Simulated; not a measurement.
# A thicker film of Li2O (111) from two thinner ones

In a field along its normal an insulating film takes a dipole p. Written as a length, p/(ε₀AE), it should grow by 1 − 1/ε for each ångström added.

How it was computed: unnamed code, plane waves with PAW datasets (the program's set soft_2), PBEsol; antifluorite films relaxed at a bulk in-plane lattice constant near the measured one, then held in weak fields of both signs with a dipole correction (A is the cell's area, E the outer field).

| run | distance between the outer atoms (Å) | p/(ε₀AE) (Å) |
| --- | --- | --- |
| 2 units | 3.875 | 4.706 |
| 3 units | 6.507 | 6.445 |
| 5 units | 11.770 | ? |

**Question.** What value belongs in the row marked “?”, and how far can the other rows tell?

Two rows fix a line: slope = (6.445 − 4.706) / (6.507 − 3.875) = 0.6607, intercept 2.1458. That slope means ε = 1/(1 − 0.6607) = 2.95. At 11.770 it gives 0.6607 × 11.770 + 2.1458 = 9.922 Å, beyond the rows fitted. Rounding of the rows alone allows about ±0.004 Å there; two rows can't show whether the line holds.

The run itself gives 9.916 Å: a miss of −0.006 Å, or 0.1 % of the value. The length is met to within 1 %, though ε is more sensitive than the length: the two thickest films give ε = 2.94.

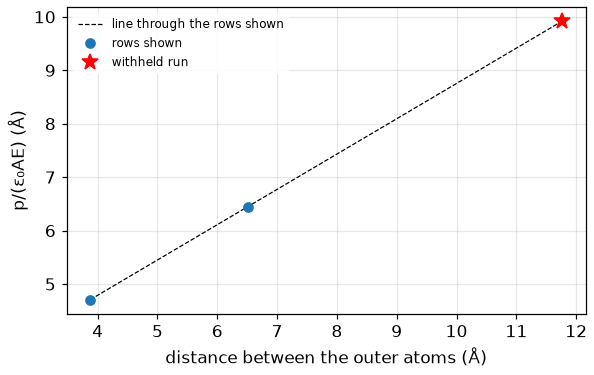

The fit and the withheld run.

Caveats: This is the electronic response alone. A unit is one step of the cut along the normal (a plane, a pair of planes or a cell), and the layers relax along it, away from their bulk spacing where the functional's lattice constant differs from the one held.

Wall times in the study that this comes from, which may hold more runs than are used here (PBEsol, Li2O, k-mesh 12×12×1, cutoff 420 eV), all on 4 threads of Arm Neoverse N1, shared host:

| run | atoms | runs | wall time |
| --- | --- | --- | --- |
| relaxation of atoms | 6 | 3 | 10 to 22 s each |
| SCF | 6 | 2 | 5 s each |
| relaxation of atoms | 9 | 3 | 15 to 30 s each |
| SCF | 9 | 2 | 8.3 s each |
| relaxation of atoms and DOS | 15 | 1 | 88 s |
| SCF | 15 | 2 | 19 s each |
| relaxation of atoms | 15 | 2 | 37 to 38 s each |
